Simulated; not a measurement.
Single-point calculation of AlC2

The run: single-point calculation of AlC2 (6 atoms in the cell). Method and program: DFT, PBE, plane waves, PAW, no spin polarisation.

The structure was made by swapping elements on the sites of another compound; it need not be a known phase.

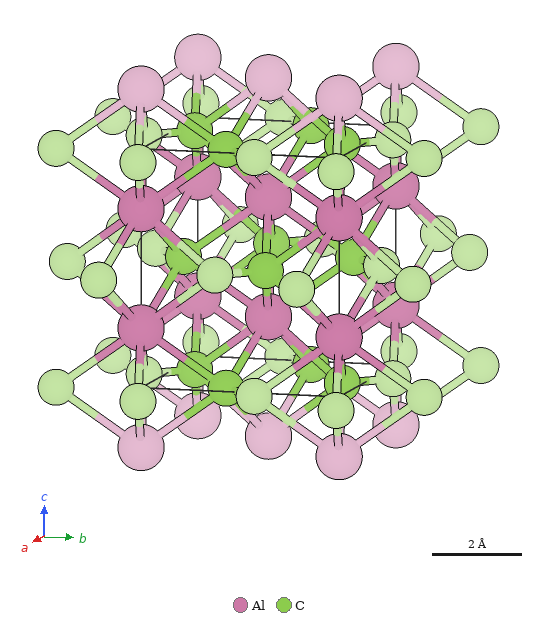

*The input geometry (ball-and-stick view of the cell 2 times as large as that of the calculation, set on its symmetry axes, seen slightly off an axis; neighbours outside the cell are drawn fainter).*

Near neighbours in the crystal (not all of them lie inside the picture): Al has 8 C at 2.36 Å; C has 4 Al at 2.36 Å and 1 C at 1.31 Å.

**The input**
```yaml
crystal:
  lattice:
    - [-2.3275955595, 2.3275955595, 2.733636405]
    - [2.3275955595, -2.3275955595, 2.733636405]
    - [2.3275955595, 2.3275955595, -2.733636405]
  atoms:
    - { symbol: Al, position: [0.25, 0.25, 0.0] }
    - { symbol: Al, position: [0.75, 0.75, 0.0] }
    - { symbol: C, position: [0.5992713327, 0.0992713327, 0.6985426654] }
    - { symbol: C, position: [0.0992713327, 0.4007286673, 0.5] }
    - { symbol: C, position: [0.4007286673, 0.9007286673, 0.3014573346] }
    - { symbol: C, position: [0.9007286673, 0.5992713327, 0.5] }
basis:
  ecutwfc: 420
kpoints:
  mp_grid: { grid: [12, 12, 12] }
hamiltonian:
  xc: pbe
scf:
  occupations: { method: cold, width: 0.01 }
output:
  forces: true
  eigenvalues: true
  stress: true
```

Run as:
```bash
dft run input.yaml --threads 1 --pin off --max-ram 2560MiB --backend cpu --events-out ev --progress --plain --runs-dir out
```

**Output**
```
Engine: dft, aarch64-unknown-linux-gnu
Pseudopotentials: kind: paw
Pseudopotential: Al, paw, valence charge 3, recommended cutoff 420 eV (normal), Al.paw
Pseudopotential: C, paw, valence charge 4, recommended cutoff 420 eV (normal), C.paw
Functional definition: PBE
  parameter kappa = 0.804
  parameter beta = 0.06672455060314922
  exchange = pbe_x(kappa = kappa, mu = beta*pi^2/3)
  correlation = pbe_c(beta = beta)
Crystal: 6 atoms, lattice volume = 59.240 Å³
Basis set: ecut = 420 eV, 1129 PW (Γ), exchange–correlation on 60×60×60 points (8 copies of the dense FFT grid, shifted against one another)
Bands: 17, of which v1, the nominal top of the filled ones, is band 11 counted from 1 (10 counted from 0)
Symmetry: 16 space group operations
Space group: I4/mcm (ITA 140), of the structure as read, at distance tolerance 3.9e-5 Å
k-points: 163 of 1728
Non-local potential: Al, projectors of the file, l = 0: 2, l = 1: 2, l = 2: 1
Non-local potential: C, projectors of the file, l = 0: 2, l = 1: 2, l = 2: 1
PAW form: soft (Blöchl's): semilocal exchange-correlation on the pseudo side does not see the compensation charge
PAW one-centre angular grid: Al, 110 points (default); XC on 64 Gauss nodes
PAW one-centre angular grid: C, 110 points (default); XC on 64 Gauss nodes
Initial density: superposition of atomic densities (neutral atoms: chi_scale 0, normalization atom), corrected by the library's trained network
Initial wavefunctions: pseudopotential atomic-orbital guess
Functional: x = pbe(κ = 0.804, μ = 0.2195149727645171), c = pbe(β = 0.06672455060314922)
SCF iter   1: F=—  HF=-2071.354986 eV  |F-HF|=—  |Δ(HF+E_count)|=         —  Δρ=1.43e-2  dr2=1.21e-1  ethr=1.77e-3  ⟨swp⟩=6.5  Hψ=16159  notcnv=0
preconditioner: auto → none  [insulator: Δε(μ)=0.012 eV  Ē_g=10.257 eV  σ=0.010 eV  W_gap=0.67  n_scr=14 (ndim 8)  ℏωp=22.6 eV  f_vac=0.000  D(μ)=1.92/eV (n_scr^D=14)  ε∞_Penn≈5.9]
SCF iter   2: F=—  HF=-2071.327831 eV  |F-HF|=—  |Δ(HF+E_count)|=   2.72e-2  S|Δr|=    0.00e0  Δρ=4.68e-3  dr2=9.42e-3  ethr=5.52e-4  ⟨swp⟩=2.0  Hψ=4771  notcnv=0  defer=254
SCF iter   3: F=—  HF=-2071.327081 eV  |F-HF|=—  |Δ(HF+E_count)|=   7.51e-4  S|Δr|=    0.00e0  Δρ=8.51e-4  dr2=1.68e-4  ethr=4.28e-5  ⟨swp⟩=2.2  Hψ=4556  notcnv=0  defer=258
SCF iter   4: F=—  HF=-2071.327198 eV  |F-HF|=—  |Δ(HF+E_count)|=   1.17e-4  S|Δr|=    0.00e0  Δρ=7.07e-5  dr2=1.56e-6  ethr=7.63e-7  ⟨swp⟩=2.5  Hψ=4258  notcnv=0  defer=258
SCF iter   5: F=—  HF=-2071.327133 eV  |F-HF|=—  |Δ(HF+E_count)|=   6.47e-5  S|Δr|=    0.00e0  Δρ=1.52e-5  dr2=6.83e-8  ethr=4.55e-10  ⟨swp⟩=9.2  Hψ=14748  notcnv=0
SCF iter   6: F=-2071.327133 eV  HF=-2071.327133 eV  |F-HF|=4.07e-10  |Δ(HF+E_count)|=   4.56e-8  S|Δr|=    0.00e0  Δρ=2.42e-6  dr2=2.17e-9  ethr=3.11e-10  ⟨swp⟩=2.5  Hψ=9383  notcnv=0
SCF 1 converged in 6 iterations: F = -2071.327133 eV  dr2 = 2.17e-9
  greatest PAW one-centre occupation: 0.700 electrons in one spin orbital (limit 2), on the C atom at site 4 (counted from 0), in its partial waves of l = 0
SCF converged after 6 iterations
Stability not checked: this state was not tested for a lower state beside it, because cold or Methfessel-Paxton smearing, or corrected tetrahedra, fill the levels in a way that the test cannot read (fill_not_monotonic; see scf.lower_state_search)
Free energy (F): -2071.327133 eV
Harris-Foulkes:  -2071.327133 eV  (|F-HF|=4.07e-10)
Internal energy: -2071.327182 eV  (E = F + TS)
E sigma→0 (E₀):  -2071.327149 eV
Entropy (-TS):   0.000049 eV (0.008 meV/atom)
Fermi energy:    8.192136 eV
--- Per-component energies (eV) ---
  E_band       = 54.035224
  E_kinetic    = 398.585097
  E_local      = -402.928350  (includes V_loc(G=0)·N_el)
  E_nonlocal   = 129.767365
  E_hartree    = 126.743489
  E_xc         = -270.021763
  E_vxc        = -293.964786  (∫ρ·V_xc dr)
  E_paw        = -1328.961724  (= ΣΔE_a)
  E_vpaw       = -30.911003  (= ΣTr[D̂ρ^β])
  E_aug_tail   = 0.000027  (compensation charges beyond the density's cutoff)
  E_ewald      = -724.511324
  E_smearing   = 0.000049  (= −TS)
  E_closure    = -0.000000  (closes the sum)
  Σ components = -2071.327133   (vs F -2071.327133, Δ=0.00e0)
--- Forces (eV/Å), atoms counted from 1 ---
  atom   1  Al     0.00000000     0.00000000     0.00000000
  atom   2  Al    -0.00000000     0.00000000    -0.00000000
  atom   3  C     -0.00114029    -0.00114029     0.00000000
  atom   4  C      0.00114029    -0.00114029     0.00000000
  atom   5  C      0.00114029     0.00114029     0.00000000
  atom   6  C     -0.00114029     0.00114029    -0.00000000
  max |Σ_I F_I| component: 9.54e-18 eV/Å
--- Stress (GPa, compression-positive) ---
       -0.090514       0.000000       0.000000
        0.000000      -0.090514      -0.000000
        0.000000       0.000000       0.045333
  P = ⅓ Tr σ = -0.0452 GPa (-0.452 kbar)
--- Band table (eV; the first three rows and the last of 163) ---
  k-point 0: bands = ["-7.4551", "-4.1689", "2.0577", "2.4171", "2.4171", "3.8992", "4.7746", "4.7746", "5.5026", "6.0343", "7.4020", "7.4301", "7.4301", "10.3940", "13.4611", "14.9211", "15.4705"]
  k-point 1: bands = ["-7.3955", "-4.2147", "1.6986", "2.2313", "2.6184", "3.7187", "4.5113", "4.7643", "5.9116", "6.5912", "7.1696", "7.4030", "7.7838", "10.8083", "13.1014", "14.7189", "15.5309"]
  k-point 2: bands = ["-7.2224", "-4.3336", "0.8842", "1.8283", "3.0775", "3.3231", "4.3295", "4.8825", "6.6481", "6.8263", "7.4480", "7.4999", "8.5897", "11.7879", "12.2587", "14.2182", "15.7231"]
  k-point 162: bands = ["-5.5379", "-5.4056", "0.2481", "0.2481", "0.3847", "2.6716", "3.9177", "6.2600", "6.2600", "7.1061", "8.3573", "11.5310", "11.5310", "13.5596", "14.6126", "16.5150", "16.9856"]
```

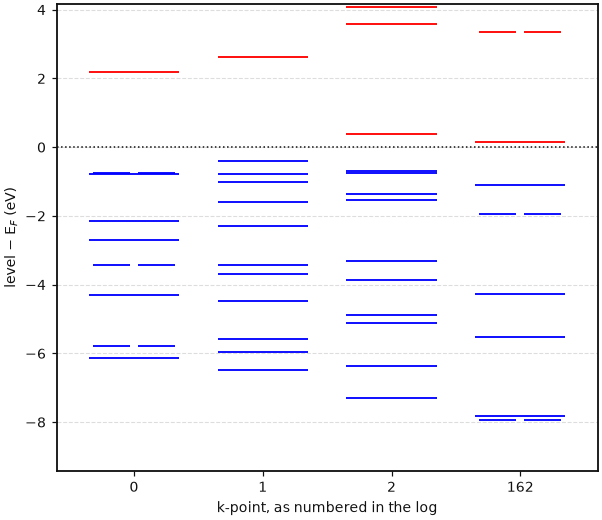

*Kohn–Sham levels near the Fermi level (dotted) at the few k-points that the log prints; levels within 0.02 eV of each other stand side by side.*

The system is metallic on the full mesh.

**Summary**

| quantity | value |
| --- | --- |
| outcome | converged |
| space group (tolerance 0.01 Å) | I4/mcm (140) |
| electrons treated | 22 |
| free energy | −2071.3271 eV |
| Fermi energy | 8.192 eV |
| gap on the k-point mesh | none (metallic) |
| pressure | −0.05 GPa |
| largest force (length of the vector) | 0.002 eV/Å |
| hardware | 1 thread of Arm Neoverse V1, 24 GiB of memory available, shared host |
| wall time | 9.2 s |
| peak memory | 0.4 GiB |

**Remarks**

Settings chosen away from the usual ones: scf.occupations.method set to cold (from gaussian); scf.occupations.width set to 0.01 (from 0.1).
